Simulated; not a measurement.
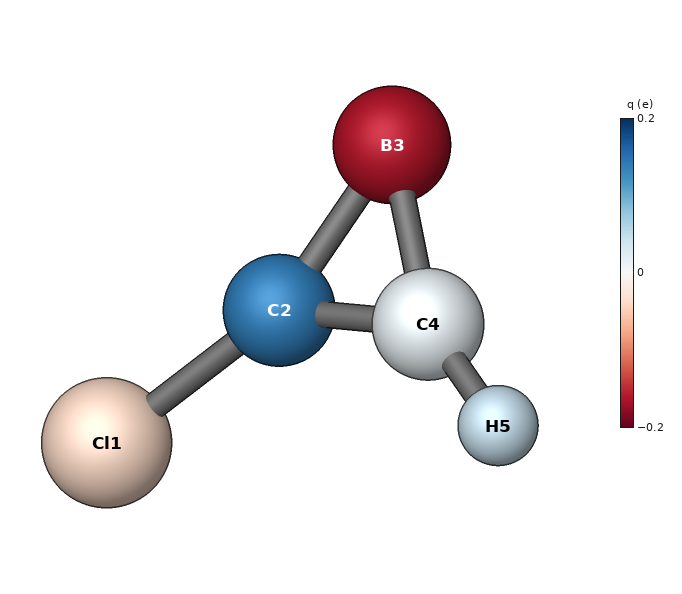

Atoms are coloured by their Mulliken charges. State: neutral, doublet. The computed structure is the end point of a PBE-D4/def2-SVP optimisation. No frequency run is at hand to confirm it as a minimum. Properties computed with UKS PBE-D4/def2-SVP.

Which atom carries the highest charge (most positive or least negative)?

C2 (0.14 e).

And the lowest?

B3 (−0.16 e).

List the Mulliken charges.

```json
{"atom": "Cl1", "value (e)": "−0.04"}
{"atom": "C2", "value (e)": "0.14"}
{"atom": "B3", "value (e)": "−0.16"}
{"atom": "C4", "value (e)": "0.01"}
{"atom": "H5", "value (e)": "0.05"}
```

Mulliken values depend strongly on the basis set and can even reverse the polarity of a bond.

Cost: the run behind this (5 atoms in its input) needed 13 s on 2 threads of Arm Neoverse V1. The host was shared, and the program was a development build.
